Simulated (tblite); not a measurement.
**Geometry relaxation of C8H10**

System: C8H10.
Method: GFN2-xTB geometry optimisation, gas phase (tblite 0.8.0).

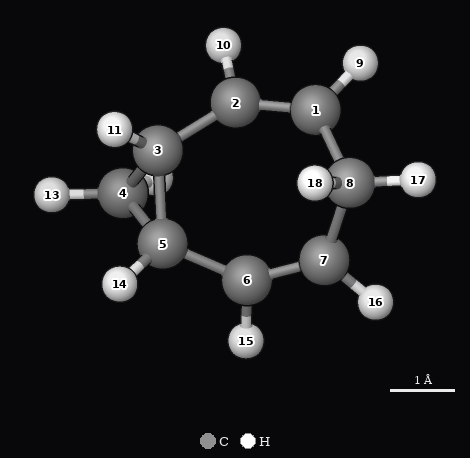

Figure 1. The input geometry (ball-and-stick view, seen at a tilt; atoms are numbered from 1 in the order of the input). Bond lengths as drawn: C–C 1.31 to 1.52 Å and C–H 1.08 to 1.13 Å.

### Input
```
{"job": {"xc": "GFN2-xTB", "basis": "xTB", "kind": "relax"}, "charge": 0, "multiplicity": 1}
C     -1.073800    -1.371700    -0.327600
C      0.209100    -1.380700    -0.060500
C      1.144100    -0.523800     0.694400
C      2.119200     0.207100    -0.216000
C      1.016000     0.947700     0.501300
C     -0.168500     1.412300    -0.234700
C     -1.402700     0.992500    -0.424500
C     -2.004700    -0.267400     0.154500
H     -1.511300    -2.169400    -0.917000
H      0.703400    -2.266000    -0.484900
H      1.450000    -0.799300     1.715800
H      2.063300    -0.074500    -1.260100
H      3.131900     0.325800     0.266100
H      1.316400     1.640600     1.325200
H      0.009800     2.375600    -0.766300
H     -2.073200     1.590000    -1.030800
H     -3.035100    -0.409800    -0.182800
H     -1.902500    -0.222500     1.236200
```

The first line tells a small driver script what to run in tblite; the rest is the geometry in Å.

Machine: 1 CPU thread, shared host.

Launch command:
```bash
OMP_NUM_THREADS=1 python <driver script> task.json out
```

### Log
```
step      E/eV     max force
  0    -602.28369    2.510
  1    -602.47595    1.185
  2    -602.56444    0.971
  3    -602.67165    0.786
  4    -602.73012    0.389
  5    -602.74786    0.387
  6    -602.77282    0.359
  7    -602.78634    0.344
  8    -602.79715    0.274
  9    -602.80570    0.287
 10    -602.81478    0.286
 11    -602.82265    0.269
 12    -602.82881    0.191
 13    -602.83328    0.148
 14    -602.83765    0.190
 15    -602.84244    0.231
 16    -602.84702    0.173
 17    -602.85031    0.150
 18    -602.85226    0.096
 19    -602.85349    0.088
 20    -602.85455    0.088
 21    -602.85556    0.107
 22    -602.85655    0.096
 23    -602.85759    0.090
 24    -602.85867    0.080
 25    -602.85964    0.074
 26    -602.86036    0.065
 27    -602.86090    0.060
 28    -602.86139    0.062
 29    -602.86184    0.055
 30    -602.86219    0.051
 31    -602.86245    0.037
 32    -602.86266    0.042
 33    -602.86286    0.034
 34    -602.86303    0.029
 35    -602.86319    0.029
 36    -602.86334    0.032
 37    -602.86349    0.030
 38    -602.86362    0.026
 39    -602.86370    0.017
 40    -602.86374    0.015
 41    -602.86376    0.012
 42    -602.86378    0.010
 43    -602.86379    0.008
 44    -602.86380    0.009
 45    -602.86382    0.010
 46    -602.86384    0.012
 47    -602.86386    0.012
 48    -602.86388    0.009
 49    -602.86389    0.009
 50    -602.86391    0.010
 51    -602.86393    0.012
 52    -602.86396    0.013
 53    -602.86398    0.011
 54    -602.86400    0.012
 55    -602.86401    0.013
 56    -602.86404    0.012
 57    -602.86406    0.016
 58    -602.86409    0.014
 59    -602.86411    0.011
 60    -602.86413    0.012
 61    -602.86415    0.012
 62    -602.86418    0.012
 63    -602.86420    0.012
 64    -602.86423    0.011
 65    -602.86425    0.011
 66    -602.86427    0.009
 67    -602.86428    0.007
 68    -602.86428    0.007
 69    -602.86429    0.007
 70    -602.86430    0.008
 71    -602.86430    0.006
 72    -602.86431    0.005
 73    -602.86431    0.005
 74    -602.86431    0.005
 75    -602.86432    0.006
 76    -602.86432    0.005
 77    -602.86433    0.005
 78    -602.86433    0.004
 79    -602.86433    0.004
 80    -602.86433    0.005
 81    -602.86434    0.004
 82    -602.86434    0.003
 83    -602.86434    0.003
```

### Trajectory as extended XYZ (Å, eV, eV/Å), 12 frames, from step=0 to step=83
```
18
Properties=species:S:1:pos:R:3:forces:R:3 step=0 energy=-602.28369
C    -1.0738   -1.3717   -0.3276   -1.3260   0.4870   0.4470
C     0.2091   -1.3807   -0.0605    0.9860  -1.8620  -0.0780
C     1.1441   -0.5238    0.6944   -0.1180   0.4920   0.4310
C     2.1192    0.2071   -0.2160    0.9240  -0.3190   1.6810
C     1.0160    0.9477    0.5013   -0.4720   0.2640   0.2080
C    -0.1685    1.4123   -0.2347    0.3170   2.1870  -1.1900
C    -1.4027    0.9925   -0.4245   -0.7770  -0.3770   0.4580
C    -2.0047   -0.2674    0.1545    1.0270  -0.1090  -0.6360
H    -1.5113   -2.1694   -0.9170    0.0660   0.1510   0.0270
H     0.7034   -2.2660   -0.4849    0.2370   0.2200   0.1760
H     1.4500   -0.7993    1.7158   -0.0180  -0.4760  -0.7220
H     2.0633   -0.0745   -1.2601    0.1330   0.4360   0.2140
H     3.1319    0.3258    0.2661   -0.9970  -0.0090  -1.0820
H     1.3164    1.6406    1.3252   -0.1600  -0.5950  -0.7290
H     0.0098    2.3756   -0.7663    0.2000  -0.4460   0.3690
H    -2.0732    1.5900   -1.0308    0.1140  -0.0270   0.0190
H    -3.0351   -0.4098   -0.1828    0.2490  -0.0070   0.2630
H    -1.9025   -0.2225    1.2362   -0.3860  -0.0120   0.1430
18
Properties=species:S:1:pos:R:3:forces:R:3 step=7 energy=-602.78634
C    -1.0633   -1.3999   -0.2892    0.2230   0.0570   0.0390
C     0.2351   -1.5061   -0.0364   -0.2610   0.0140  -0.1440
C     1.0839   -0.5431    0.7023    0.2880   0.1300  -0.1370
C     2.0915    0.1923   -0.1546    0.0630  -0.1170  -0.0030
C     0.9464    0.9334    0.4848   -0.0600   0.1470  -0.0560
C    -0.1656    1.5201   -0.3060    0.0200   0.0950  -0.0450
C    -1.3985    1.0433   -0.4172   -0.0980  -0.0640  -0.0490
C    -1.9245   -0.2506    0.1638    0.1010   0.0290  -0.1020
H    -1.5343   -2.1511   -0.9090   -0.0670   0.0030   0.0790
H     0.7855   -2.3321   -0.4678   -0.0070  -0.1630   0.1170
H     1.4360   -0.8897    1.6703   -0.0620   0.0010  -0.0250
H     2.0660   -0.0022   -1.2166   -0.1150   0.0440  -0.0280
H     3.1021    0.3511    0.2102   -0.2280   0.0320   0.0500
H     1.2745    1.5968    1.2823   -0.1570  -0.0720   0.1300
H     0.0625    2.4697   -0.7967    0.0330  -0.2460   0.1500
H    -2.1045    1.5944   -1.0300    0.0240  -0.0330   0.1060
H    -2.9571   -0.4077   -0.1606    0.1190   0.0350  -0.0370
H    -1.9446   -0.2124    1.2587    0.1840   0.1080  -0.0460
18
Properties=species:S:1:pos:R:3:forces:R:3 step=15 energy=-602.84244
C    -1.0434   -1.4051   -0.2993   -0.0490  -0.0270  -0.0010
C     0.2484   -1.5411   -0.0558   -0.1030  -0.0160   0.0170
C     1.0804   -0.5564    0.6652    0.2280  -0.0150  -0.0350
C     2.0760    0.2169   -0.1636    0.0430  -0.0880   0.0120
C     0.9153    0.9181    0.4862    0.0250   0.1160  -0.0290
C    -0.1615    1.5306   -0.3181   -0.1100   0.0720  -0.0440
C    -1.3916    1.0586   -0.4432   -0.0020   0.0070  -0.0870
C    -1.8764   -0.2366    0.1440   -0.0180   0.0400  -0.0230
H    -1.5672   -2.1626   -0.8594   -0.0280  -0.1280  -0.0490
H     0.7805   -2.4205   -0.3976   -0.0270  -0.0290   0.0020
H     1.4202   -0.9013    1.6348    0.0590  -0.0350   0.0800
H     2.0303    0.0484   -1.2306    0.0300   0.0880   0.0270
H     3.0740    0.3868    0.2186   -0.0740  -0.0070  -0.0370
H     1.1886    1.5450    1.3293    0.0020   0.0080   0.1160
H     0.0988    2.4751   -0.7828   -0.0030  -0.0010   0.0250
H    -2.1253    1.6111   -1.0119    0.0340   0.0510  -0.0760
H    -2.9095   -0.4012   -0.1631   -0.0220   0.0100   0.0970
H    -1.8463   -0.1592    1.2355    0.0150  -0.0430   0.0060
18
Properties=species:S:1:pos:R:3:forces:R:3 step=22 energy=-602.85655
C    -1.0508   -1.4170   -0.3049   -0.0240   0.0360  -0.0030
C     0.2402   -1.5539   -0.0504   -0.0430  -0.0120  -0.0290
C     1.0874   -0.5642    0.6532    0.0450  -0.0070  -0.0390
C     2.0738    0.2268   -0.1659   -0.0050   0.0370   0.0110
C     0.9105    0.9174    0.4929   -0.0680  -0.0150   0.0480
C    -0.1643    1.5380   -0.3164   -0.0090   0.0070  -0.0270
C    -1.3899    1.0619   -0.4722    0.0280  -0.0150   0.0120
C    -1.8688   -0.2319    0.1286   -0.0330   0.0270   0.0300
H    -1.5761   -2.1934   -0.8435   -0.0060  -0.0020   0.0020
H     0.7554   -2.4517   -0.3702    0.0290  -0.0040   0.0100
H     1.4400   -0.9106    1.6218    0.0130  -0.0080  -0.0240
H     2.0317    0.0984   -1.2376   -0.0070   0.0120   0.0040
H     3.0695    0.3988    0.2156   -0.0070  -0.0170   0.0090
H     1.1609    1.5207    1.3626    0.0330   0.0190  -0.0060
H     0.1043    2.4850   -0.7712   -0.0020  -0.0020   0.0220
H    -2.1141    1.6265   -1.0460    0.0530  -0.0750  -0.0270
H    -2.9158   -0.3914   -0.1261   -0.0210  -0.0070  -0.0370
H    -1.8025   -0.1532    1.2180    0.0240   0.0250   0.0450
18
Properties=species:S:1:pos:R:3:forces:R:3 step=30 energy=-602.86219
C    -1.0612   -1.4200   -0.3007    0.0000   0.0140   0.0140
C     0.2324   -1.5560   -0.0570   -0.0130  -0.0030   0.0100
C     1.0870   -0.5675    0.6409    0.0150   0.0060   0.0020
C     2.0665    0.2415   -0.1669    0.0050   0.0180  -0.0020
C     0.9047    0.9176    0.5100   -0.0360  -0.0150   0.0330
C    -0.1643    1.5390   -0.3064    0.0050   0.0030  -0.0090
C    -1.3826    1.0527   -0.4831    0.0260  -0.0050  -0.0160
C    -1.8698   -0.2289    0.1359    0.0070   0.0170  -0.0180
H    -1.5922   -2.1979   -0.8323   -0.0010   0.0100   0.0190
H     0.7470   -2.4603   -0.3606    0.0010   0.0150  -0.0310
H     1.4603   -0.9302    1.5955   -0.0120   0.0000   0.0120
H     2.0260    0.1405   -1.2406   -0.0160  -0.0040  -0.0240
H     3.0613    0.4001    0.2213    0.0170   0.0040  -0.0030
H     1.1622    1.5172    1.3800   -0.0020  -0.0120   0.0180
H     0.1083    2.4864   -0.7574    0.0000  -0.0180  -0.0160
H    -2.0893    1.5911   -1.1005    0.0120  -0.0170   0.0150
H    -2.9196   -0.3815   -0.1142    0.0070  -0.0080   0.0190
H    -1.7854   -0.1376    1.2246   -0.0160  -0.0060  -0.0210
18
Properties=species:S:1:pos:R:3:forces:R:3 step=37 energy=-602.86349
C    -1.0626   -1.4192   -0.2948   -0.0040  -0.0070   0.0070
C     0.2320   -1.5553   -0.0584    0.0000   0.0050  -0.0170
C     1.0895   -0.5691    0.6396   -0.0190   0.0140   0.0130
C     2.0634    0.2484   -0.1656    0.0150  -0.0090   0.0010
C     0.9023    0.9167    0.5200   -0.0180  -0.0080   0.0080
C    -0.1610    1.5378   -0.3044   -0.0030  -0.0030  -0.0040
C    -1.3761    1.0476   -0.4900   -0.0080   0.0140   0.0140
C    -1.8690   -0.2267    0.1376    0.0020   0.0030   0.0070
H    -1.5990   -2.1964   -0.8207    0.0090  -0.0150  -0.0060
H     0.7459   -2.4552   -0.3752    0.0040  -0.0010  -0.0050
H     1.4617   -0.9353    1.5934    0.0040   0.0000   0.0000
H     2.0150    0.1539   -1.2397   -0.0090   0.0010  -0.0240
H     3.0609    0.4043    0.2155    0.0260   0.0080   0.0120
H     1.1581    1.5087    1.3959   -0.0140  -0.0020  -0.0060
H     0.1157    2.4799   -0.7644    0.0040  -0.0200  -0.0020
H    -2.0803    1.5776   -1.1160    0.0090   0.0110  -0.0100
H    -2.9192   -0.3809   -0.1094    0.0020   0.0080  -0.0010
H    -1.7862   -0.1304    1.2249    0.0010   0.0030   0.0130
18
Properties=species:S:1:pos:R:3:forces:R:3 step=45 energy=-602.86382
C    -1.0636   -1.4195   -0.2927    0.0010   0.0040  -0.0010
C     0.2321   -1.5541   -0.0610    0.0000   0.0020  -0.0050
C     1.0896   -0.5695    0.6392   -0.0060   0.0060   0.0060
C     2.0637    0.2500   -0.1644    0.0040  -0.0050   0.0010
C     0.9009    0.9152    0.5223   -0.0050   0.0020   0.0020
C    -0.1603    1.5354   -0.3047    0.0000   0.0000  -0.0090
C    -1.3764    1.0477   -0.4891    0.0010  -0.0030  -0.0020
C    -1.8693   -0.2259    0.1405   -0.0030   0.0010   0.0010
H    -1.5980   -2.1985   -0.8187   -0.0020   0.0050   0.0000
H     0.7468   -2.4523   -0.3816    0.0000  -0.0040  -0.0020
H     1.4617   -0.9371    1.5924    0.0040  -0.0030   0.0020
H     2.0116    0.1578   -1.2391    0.0040   0.0030  -0.0070
H     3.0622    0.4067    0.2151    0.0040   0.0020   0.0070
H     1.1519    1.5069    1.3994    0.0010   0.0000   0.0020
H     0.1206    2.4733   -0.7696    0.0000  -0.0010  -0.0040
H    -2.0762    1.5770   -1.1210   -0.0020  -0.0030   0.0040
H    -2.9195   -0.3785   -0.1067   -0.0060  -0.0020   0.0020
H    -1.7866   -0.1282    1.2280    0.0040  -0.0020   0.0030
18
Properties=species:S:1:pos:R:3:forces:R:3 step=52 energy=-602.86396
C    -1.0649   -1.4176   -0.2928    0.0070  -0.0040  -0.0050
C     0.2314   -1.5524   -0.0641    0.0060  -0.0040   0.0070
C     1.0896   -0.5699    0.6387   -0.0010  -0.0010  -0.0040
C     2.0655    0.2509   -0.1618   -0.0010   0.0040   0.0000
C     0.9001    0.9148    0.5223    0.0060  -0.0020  -0.0020
C    -0.1597    1.5323   -0.3093    0.0030   0.0020   0.0100
C    -1.3774    1.0468   -0.4886    0.0010   0.0010  -0.0010
C    -1.8701   -0.2251    0.1439    0.0020  -0.0070   0.0040
H    -1.5998   -2.1948   -0.8208   -0.0020   0.0010   0.0000
H     0.7455   -2.4505   -0.3863   -0.0030   0.0010  -0.0060
H     1.4626   -0.9403    1.5909   -0.0110   0.0060  -0.0040
H     2.0172    0.1619   -1.2372    0.0060  -0.0020   0.0050
H     3.0626    0.4080    0.2222   -0.0040  -0.0020   0.0000
H     1.1474    1.5076    1.3999   -0.0020  -0.0040  -0.0040
H     0.1235    2.4669   -0.7793   -0.0040   0.0010  -0.0020
H    -2.0780    1.5747   -1.1202   -0.0040   0.0030  -0.0070
H    -2.9210   -0.3780   -0.1000   -0.0030   0.0010   0.0030
H    -1.7833   -0.1289    1.2310    0.0030   0.0060   0.0070
18
Properties=species:S:1:pos:R:3:forces:R:3 step=60 energy=-602.86413
C    -1.0657   -1.4162   -0.2930    0.0000  -0.0060  -0.0020
C     0.2314   -1.5525   -0.0693    0.0030   0.0060   0.0000
C     1.0887   -0.5705    0.6358   -0.0020   0.0000   0.0010
C     2.0684    0.2521   -0.1583   -0.0020   0.0000   0.0030
C     0.8987    0.9143    0.5200    0.0050  -0.0030  -0.0010
C    -0.1604    1.5305   -0.3137    0.0100  -0.0020  -0.0010
C    -1.3789    1.0454   -0.4886    0.0040   0.0030  -0.0020
C    -1.8689   -0.2245    0.1503    0.0030  -0.0040  -0.0010
H    -1.6028   -2.1900   -0.8235   -0.0030  -0.0040   0.0010
H     0.7443   -2.4493   -0.3977   -0.0010   0.0120   0.0010
H     1.4558   -0.9396    1.5907   -0.0040  -0.0030  -0.0040
H     2.0293    0.1649   -1.2342   -0.0040  -0.0050   0.0080
H     3.0627    0.4089    0.2333   -0.0040   0.0000  -0.0020
H     1.1415    1.5051    1.4003   -0.0050   0.0010  -0.0060
H     0.1232    2.4612   -0.7909    0.0010   0.0060   0.0040
H    -2.0795    1.5703   -1.1227   -0.0060  -0.0010  -0.0030
H    -2.9213   -0.3775   -0.0868   -0.0020   0.0000   0.0040
H    -1.7750   -0.1261    1.2367    0.0060   0.0000   0.0000
18
Properties=species:S:1:pos:R:3:forces:R:3 step=67 energy=-602.86428
C    -1.0673   -1.4164   -0.2941   -0.0010   0.0000   0.0020
C     0.2308   -1.5508   -0.0752    0.0020  -0.0010  -0.0040
C     1.0863   -0.5704    0.6341   -0.0010  -0.0030   0.0020
C     2.0706    0.2520   -0.1541   -0.0040   0.0000   0.0010
C     0.8973    0.9143    0.5176   -0.0010   0.0000   0.0030
C    -0.1599    1.5294   -0.3193   -0.0010  -0.0010   0.0010
C    -1.3787    1.0436   -0.4906   -0.0040   0.0030   0.0020
C    -1.8663   -0.2242    0.1553    0.0010   0.0010  -0.0020
H    -1.6064   -2.1888   -0.8248    0.0010   0.0030   0.0000
H     0.7452   -2.4442   -0.4091    0.0030  -0.0030  -0.0010
H     1.4470   -0.9412    1.5905    0.0010   0.0000   0.0040
H     2.0371    0.1635   -1.2300   -0.0020   0.0000   0.0020
H     3.0625    0.4098    0.2429   -0.0040  -0.0030  -0.0020
H     1.1340    1.5049    1.3993    0.0040   0.0050   0.0010
H     0.1239    2.4598   -0.7970   -0.0020  -0.0020  -0.0030
H    -2.0816    1.5648   -1.1254    0.0000   0.0010  -0.0020
H    -2.9211   -0.3761   -0.0721    0.0010   0.0020   0.0020
H    -1.7622   -0.1237    1.2406    0.0050  -0.0020  -0.0050
18
Properties=species:S:1:pos:R:3:forces:R:3 step=75 energy=-602.86432
C    -1.0671   -1.4162   -0.2955   -0.0040   0.0020   0.0030
C     0.2310   -1.5505   -0.0766   -0.0040  -0.0020  -0.0010
C     1.0851   -0.5704    0.6349   -0.0010  -0.0010  -0.0010
C     2.0697    0.2516   -0.1528    0.0000   0.0010   0.0000
C     0.8963    0.9144    0.5180    0.0020   0.0030  -0.0030
C    -0.1602    1.5292   -0.3201   -0.0020  -0.0010  -0.0020
C    -1.3791    1.0436   -0.4910   -0.0020  -0.0020   0.0000
C    -1.8651   -0.2241    0.1564   -0.0010   0.0020   0.0000
H    -1.6067   -2.1877   -0.8269    0.0030   0.0040  -0.0030
H     0.7462   -2.4427   -0.4122    0.0030  -0.0030   0.0010
H     1.4446   -0.9414    1.5917    0.0010   0.0000   0.0030
H     2.0372    0.1628   -1.2287   -0.0020  -0.0010   0.0010
H     3.0613    0.4089    0.2449    0.0020   0.0000  -0.0010
H     1.1337    1.5062    1.3987    0.0000   0.0000   0.0030
H     0.1238    2.4585   -0.7999    0.0020   0.0000   0.0010
H    -2.0820    1.5639   -1.1266    0.0010  -0.0030   0.0000
H    -2.9207   -0.3757   -0.0673    0.0020   0.0000   0.0020
H    -1.7565   -0.1238    1.2412    0.0010  -0.0010  -0.0030
18
Properties=species:S:1:pos:R:3:forces:R:3 step=83 energy=-602.86434
C    -1.0671   -1.4158   -0.2963    0.0000   0.0020  -0.0010
C     0.2308   -1.5506   -0.0766   -0.0010   0.0000  -0.0010
C     1.0843   -0.5703    0.6357    0.0000  -0.0010   0.0010
C     2.0692    0.2513   -0.1523   -0.0010   0.0000   0.0000
C     0.8959    0.9146    0.5181    0.0000   0.0000  -0.0010
C    -0.1603    1.5291   -0.3206   -0.0010   0.0000   0.0000
C    -1.3792    1.0433   -0.4912   -0.0010  -0.0010   0.0000
C    -1.8645   -0.2240    0.1573    0.0010   0.0010   0.0000
H    -1.6061   -2.1854   -0.8308    0.0000   0.0000   0.0010
H     0.7468   -2.4423   -0.4126    0.0000   0.0000   0.0000
H     1.4433   -0.9408    1.5929    0.0020  -0.0010   0.0020
H     2.0356    0.1620   -1.2281    0.0010   0.0000   0.0000
H     3.0610    0.4085    0.2449    0.0000   0.0000  -0.0010
H     1.1330    1.5063    1.3991   -0.0010   0.0000   0.0000
H     0.1243    2.4578   -0.8012   -0.0010   0.0000   0.0010
H    -2.0821    1.5624   -1.1279    0.0000  -0.0010   0.0000
H    -2.9206   -0.3756   -0.0637    0.0020   0.0010   0.0000
H    -1.7530   -0.1240    1.2418    0.0000   0.0000   0.0000
```

### Results in brief

| quantity | value |
| --- | --- |
| outcome | converged |
| total energy | −602.8643 eV |
| wall time | 0.74 s |
| peak memory | 0.18 GiB |

Hardware: one thread of Arm Neoverse N1. The machine was shared with other jobs.
